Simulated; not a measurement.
# C_i (6-fold void) (+1) in a 54-atom cell of SiC (F-43m), part 2 of 2

One charge state (+1) of a self-interstitial in SiC (F-43m), run in a cell of 54 host atoms with 1 C put in.

Plane-wave PAW DFT, r2SCAN; relaxation and single points of a defect supercell at fixed charge in a uniform background.

So far: Set-up; Relaxing the atoms, r2SCAN.

### Step 2. Relaxing the atoms, r2SCAN (continued)

Level of this step: plane-wave PAW DFT, r2SCAN; relaxation of all atoms of a defect supercell at fixed charge in a uniform background; PAW set soft_1.

The steps of the relaxation:

```tsv
step	energy less that of the first step (eV)	largest force component (eV/Å)
1	0.0000	5.2477
2	-2.4660	2.7808
3	-3.9389	2.3464
4	-3.9907	1.4899
5	-4.2684	0.7399
6	-4.2998	0.5603
7	-4.3502	0.0731
8	-4.3513	0.0424
9	-4.3515	0.0203
10	-4.3516	0.0250
11	-4.3518	0.0345
12	-4.3522	0.0281
13	-4.3523	0.1522
14	-4.3416	0.3317
15	-4.3545	0.0483
16	-4.3549	0.0466
17	-4.3552	0.0365
18	-4.3553	0.0110
19	-4.3553	0.0112
```

Relaxation step 14 was tried and not accepted.

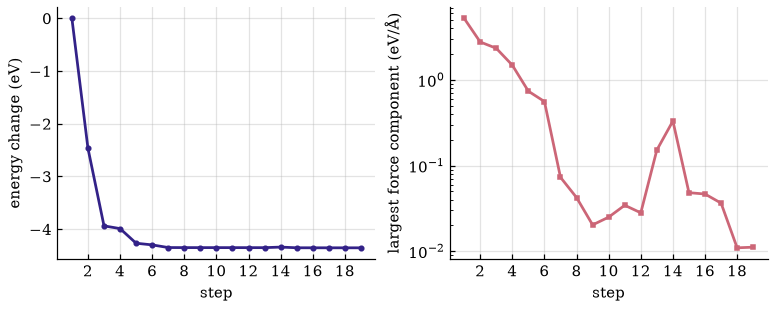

Energy and largest force along the relaxation.

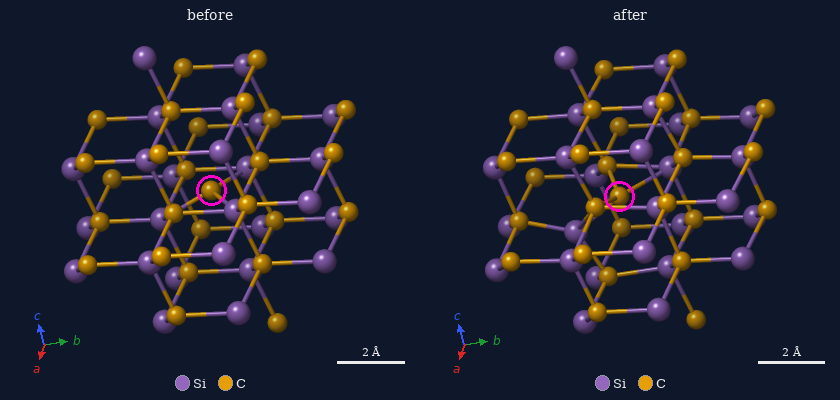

Before and after: the atoms that start within 5 Å of the centre. C55, which moves most, is ringed if it is among them.

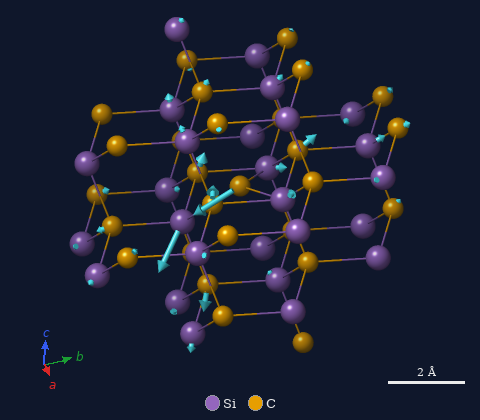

Displacements in the relaxation from the typed sites near the centre, exaggerated, the mean shift taken out; the longest in the cell stands for 0.49 Å.

The atoms that moved most (Å, from the sites as typed, ahead of the random displacement, the mean shift of all atoms taken out):

```tsv
atom	dx	dy	dz	length
C55	-0.447	0.042	-0.200	0.491
Si23	-0.443	0.081	0.128	0.468
C22	-0.180	-0.039	0.075	0.198
C24	0.088	-0.079	-0.124	0.172
C6	0.149	0.073	0.002	0.166
C12	0.159	-0.031	0.034	0.166
Si11	0.068	-0.005	0.095	0.117
Si29	0.059	-0.086	-0.012	0.105
```

The largest force component ends at 0.0112 eV/Å, within the tolerance of 0.02 eV/Å. The energy fell by 4.36 eV, counted from the randomly displaced start.

Neighbours of C55 at the end:

```tsv
atom	distance (Å)
C6	1.523
C24	1.635
Si23	1.745
Si11	2.003
Si29	2.143
C12	2.450
C22	2.663
Si27	2.719
```

Among the atoms that came to bonding distance: C6–C55 1.52 Å (from 1.81); C24–C55 1.63 Å (from 1.81).

### Step 3. Single point

This run also reports how far each state near the gap is spread, and the spin density at the nuclei.

Input file qp1_M1.point/input.yaml:

```yaml
crystal:
  checkpoint: "../qp1_M1.relax.run"
  host: checkpoint
total_charge: 1
basis:
  ecutwfc: 500
  xc_grid: 2
hamiltonian:
  xc: r2scan
  pseudopotentials: { kind: paw, paw: { folder: soft_1 } }
kpoints:
  mp_grid: { grid: [2, 2, 2], shift: [0.5, 0.5, 0.5] }
magnetization:
  spin_polarized: true
  initial_magnetization: 1
  spin_locking: { lock_magnetization: hard }
scf:
  occupations: { method: fixed }
  max_iter: 60
output:
  forces: true
  eigenvalues: true
  charged_corrections:
    epsilon: 7.06
    static_epsilon: 10.43
    defect_position: [0.208333, 0.208333, 0.708333]
  eigenstates: { localisation: true }
  populations: true
  efg: {}
checkpoint:
  read: "../qp1_M1.relax.run"
  write: "../qp1_M1.point.run"
  compress: false
  write_wavefunctions: false
  write_every: 100000
```

Started as:

```console
$ dft run input.yaml --threads 4 --pin off --max-ram 7536MiB --backend cpu --events-out ev --progress --plain --runs-dir out
```

Numbers of over 12 decimals in the logs are rounded to 6 here.

What it wrote:

```text
[...]
crystal.checkpoint: the structure is that of <dir>, a `relax` run, at its step 19: its result, under r2scan at a charge of 1 e; 55 atoms read, 0 with a starting moment; crystal.structure_sha256 for this input is
[...]
Crystal: 55 atoms, lattice volume = 558.142 Å³
Basis set: ecut = 500 eV, 14163 PW (Γ), exchange–correlation on 144×144×144 points (8 copies of the dense FFT grid, shifted against one another)
Bands: 165, of which v1, the nominal top of the filled ones, is band 110 counted from 1 (109 counted from 0)
Symmetry: 1 space group operations
[...]
k-points: 4 of 8 (time reversal used)
[...]
Stability of the state it starts from, as read at its close in the collinear treatment: not read, because the mixer in use, unlike msr1, does not test its closes by its own steps (another_mixer); its run was given moments
Starting moments: Σ|m| = 1 μB on 55 of 55 sites; this step starts from the density that it was given
[...]
SCF iter   1: F=—  HF=-24320.437714 eV  |F-HF|=—  |Δ(HF+E_count)|=         —  Δρ=6.36e-7 (↑6.36e-7 ↓6.29e-7)  dr2=6.28e-9  dr2_τ=2.83e-11  dr2_m=1.84e-11  M=1.000 μB ∫|m|=1.175 μB  β_m=1.20  ethr=9.07e-12  ⟨swp⟩=3.5  Hψ=3091  notcnv=0
[...]
SCF iter   2: F=-24320.437714 eV  HF=-24320.437714 eV  |F-HF|=2.75e-9  |Δ(HF+E_count)|=   2.04e-9  Δρ=4.92e-7 (↑4.92e-7 ↓4.92e-7)  dr2=3.82e-9  dr2_τ=1.66e-11  dr2_m=3.01e-12  M=1.000 μB ∫|m|=1.175 μB  ethr=2.87e-12  ⟨swp⟩=2.0  Hψ=2228  notcnv=0
SCF 1 converged in 2 iterations: F = -24320.437714 eV  dr2 = 3.82e-9
[...]
this state was not tested for a lower state beside it, because the mixer in use, unlike msr1, does not test its closes by its own steps (another_mixer; see scf.mixing.algorithm and scf.lower_state_search)
SCF converged after 2 iterations
Magnetization: 1.0000 μB (110.0000 up, 109.0000 down)
Absolute magnetization: 1.1776 μB (∫|ρ↑−ρ↓|, with the PAW one-centre terms)
[...]
Per-site moments (μB) at R_I (Å): [(0.00361258, 0.763573), (0.00266664, 0.772511), (0.000777727, 0.773256), [... 52 left out ...]
Free energy (F): -24320.437714 eV
[...]
Internal energy: -24320.437714 eV  (E = F + TS)
E sigma→0 (E₀):  -24320.437714 eV
Fermi energy:    10.226570 (↑ 10.226570, ↓ 9.814581) eV
[...]
--- Forces (eV/Å), atoms counted from 1 ---
  atom   1  Si     0.00168261     0.00261821    -0.00045670
  atom   2  C     -0.00064257    -0.00119194     0.00031007
  [... 3 atoms left out ...]
  atom   6  C     -0.00055978    -0.00159338    -0.00014515
  [... 3 atoms left out ...]
  atom  10  C      0.00011069    -0.00229493     0.00127498
  atom  11  Si    -0.00053714    -0.00074389    -0.00041118
  atom  12  C      0.00343014    -0.00206533     0.00359655
  [... 10 atoms left out ...]
  atom  23  Si     0.00712628    -0.00553897     0.00019147
  atom  24  C     -0.00089744     0.00013335     0.00056644
  [... 2 atoms left out ...]
  atom  27  Si    -0.00134939     0.00032629    -0.00000769
  atom  28  C      0.00134345    -0.00089488     0.00140170
  atom  29  Si     0.00141308     0.00165543    -0.00260625
  [... 25 atoms left out ...]
  atom  55  C     -0.01108522     0.00632484    -0.00494289
  max |Σ_I F_I| component: 5.96e-3 eV/Å
--- PAW observables at the nuclei: V_zz in 10²¹ V/m², potentials from the cell's mean, atoms counted from 1 ---
  [... 10 lines on atoms farther from the defect left out ...]
  atom   6  C  V_zz =    -2.213204   η = 0.7017   by run symmetry: allowed
            electrostatic potential = -417.435659 V   contact ρ = 866.025739 e/Å³   contact ρ_s (e/Å³): all electrons +0.096041, valence +0.221768
  [... 6 lines on atoms farther from the defect left out ...]
  atom  10  C  V_zz =    +0.283142   η = 0.5769   by run symmetry: allowed
[...]
atom  11  Si V_zz =    +3.805379   η = 0.2756   by run symmetry: allowed
[...]
atom  12  C  V_zz =    +0.271581   η = 0.4812   by run symmetry: allowed
[...]
atom  23  Si V_zz =   +10.039992   η = 0.8380   by run symmetry: allowed
[...]
atom  24  C  V_zz =    -2.546646   η = 0.9771   by run symmetry: allowed
[...]
atom  27  Si V_zz =    +1.458414   η = 0.2705   by run symmetry: allowed
[...]
atom  28  C  V_zz =    +0.189494   η = 0.7919   by run symmetry: allowed
[...]
atom  29  Si V_zz =    +3.610731   η = 0.4281   by run symmetry: allowed
[...]
atom  55  C  V_zz =    +3.898542   η = 0.5550   by run symmetry: allowed
[...]
--- Charged-cell corrections in eV (Makov–Payne, q = +1.000 e, ε = 7.060 of the electrons, 10.430 with the ions) ---
[...]
E_corr1          = +0.357746  (monopole, q²α_M/2εL)
  F Makov-Payne    = n/a  (the rows are of the electrons' constant alone; dft place-levels tells what screens the charge)
[...]
--- Band table (eV; the first three rows and the last of 8) ---
[...]
[... further k-points left out ...]
--- Löwdin populations: 55 sites ---
  site symbol       q [e]    m [muB]
     0     Si      2.9313     0.0021
     1      C      4.9662     0.0055
  [... 3 atoms left out ...]
     5      C      4.6469     0.1738
  [... 3 atoms left out ...]
     9      C      4.9647    -0.0016
    10     Si      2.8594     0.0021
    11      C      4.9543     0.0483
  [... 10 atoms left out ...]
    22     Si      2.7714     0.0160
    23      C      4.7080     0.0494
  [... 2 atoms left out ...]
    26     Si      2.9034     0.0016
    27      C      4.9650    -0.0015
    28     Si      2.8715    -0.0024
  [... 25 atoms left out ...]
    54      C      4.4270     0.4220
  spilling = 0.010484 (of n_electrons = 219.000000)
```

The job ended after 43 s (4 threads of Intel Xeon Platinum 8259CL at 2.50GHz (Skylake/Cascade Lake), shared host; peak memory 2.8 GiB).

From eigenstates.tsv, first k-point; energies on the run's zero. The participation number counts the atoms that a state is spread over, of 55; bands count from 0.

```tsv
spin	band	energy (eV)	occupation	participation	largest share on	share
down	103	8.738	1.00	36.1	C44	0.05
down	104	8.781	1.00	40.4	C10	0.04
down	105	8.883	1.00	41.1	C50	0.04
down	106	9.213	1.00	29.7	C55	0.11
down	107	9.396	1.00	39.6	C8	0.04
down	108	9.555	1.00	18.2	C55	0.17
down	109	10.718	0.00	10.6	C55	0.22
down	110	12.013	0.00	27.3	Si23	0.12
down	111	12.375	0.00	49.2	Si41	0.04
down	112	12.602	0.00	47.8	Si31	0.04
down	113	12.890	0.00	45.5	Si23	0.06
up	104	8.759	1.00	40.8	C44	0.04
up	105	8.856	1.00	40.3	C44	0.04
up	106	9.123	1.00	21.7	C55	0.16
up	107	9.352	1.00	38.9	C46	0.04
up	108	9.457	1.00	32.6	C55	0.09
up	109	9.886	1.00	11.3	C55	0.20
up	110	11.877	0.00	23.9	Si23	0.15
up	111	12.352	0.00	49.1	Si41	0.04
up	112	12.586	0.00	47.8	Si31	0.04
up	113	12.845	0.00	45.5	Si23	0.05
up	114	13.033	0.00	49.1	C24	0.03
```

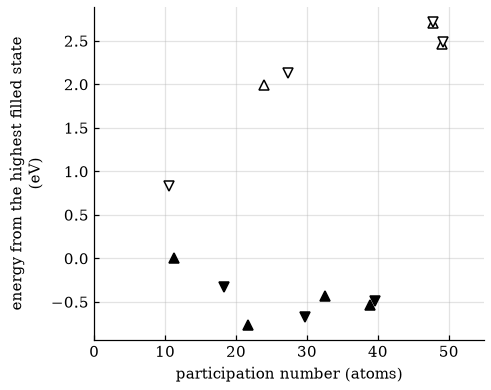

States next to the filling edge at the first k-point: energy against spread. Filled marks are occupied, open marks empty; triangles up and down are the spins.

Under r2SCAN at the first k-point of a 2×2×2 shifted mesh, the highest filled state is spin up, spread over 11 of 55 atoms, and the lowest empty one, 0.83 eV above it, is spin down, spread over 11 of 55 atoms.

Valence electrons by atom (Löwdin), nearest atoms first, with the excess over far atoms of the same element, which can also hold differences between inequivalent host sites (the log counts sites from 0):

```tsv
atom	distance from the centre (Å)	electrons	excess
C55	0.49	4.427	-0.535
C24	1.67	4.708	-0.254
C6	1.75	4.647	-0.315
Si29	1.79	2.872	-0.058
Si11	1.81	2.859	-0.070
C12	1.97	4.954	-0.008
Si23	2.21	2.771	-0.158
Si27	2.80	2.903	-0.026
```

The largest moments in the atoms' spheres: C55 0.21, C6 0.07, C12 0.03, C48 0.02, C22 0.02, C24 0.02 μB.

Isotropic hyperfine couplings from the contact spin densities (Fermi contact term with core polarisation, no dipolar part), the largest:

```tsv
atom	isotope	distance from the centre (Å)	contact spin density (e/Å³)	A (MHz)
C55	13C	0.49	0.911	151.8
Si23	29Si	2.21	0.434	-57.2
Si5	29Si	3.53	0.318	-41.8
C12	13C	1.97	0.180	29.9
C48	13C	3.57	0.152	25.4
Si17	29Si	3.67	0.146	-19.2
Si41	29Si	3.54	0.124	-16.3
C6	13C	1.75	0.0960	16.0
C30	13C	3.55	0.0799	13.3
Si29	29Si	1.79	0.0994	-13.1
```

### Step 4. Results

* charge: +1
* total moment: 1.00 μB, locked in the input
* energy gained in the first finished relaxation of this state as set up: 4.36 eV, from the start as set up
* largest displacement from the places given at the start: 0.49 Å
* neighbours of C55: C 1.52, C 1.63, Si 1.74, Si 2.00, Si 2.14, C 2.45 Å
* highest filled state at the first k-point: spin up, spread over 11 of 55 atoms
* lowest empty state at the first k-point: 0.83 eV above it, spin down, spread over 11 of 55 atoms
* largest contact hyperfine coupling: 152 MHz (13C, C55)

At charge +1 the cell relaxes by 4.36 eV from its start (a figure that depends in part on that start) in its first finished relaxation; after the last one (r2SCAN) atoms stand up to 0.49 Å from the places given at the start; at the first k-point the highest filled state is spread over 11 of 55 atoms and the lowest empty one lies 0.83 eV above it. The energy fell by 4.355 eV from the randomly displaced start; against the sites as typed, C55 ends farthest off, by 0.49 Å, once the mean shift is taken out. What this leaves open: r2SCAN makes the gap too small and tends to spread out bound carriers.

[Logs are printed without paths, hosts, clocks, repeated set-up lines and the standing remarks that a program may print on its own settings, such as how far it seeks lower states.]

[Hosts, paths, dates, database ids (printed as entryN), source tags and the programs' standing remarks are cut or masked in the printed files.]

[A defect's name tells the site on which it was built; relaxed atoms can leave that site.]

[For some hosts the program warned that the k-mesh of the response run may be too coarse for force constants and the static dielectric constant; such warnings are not shown here.]
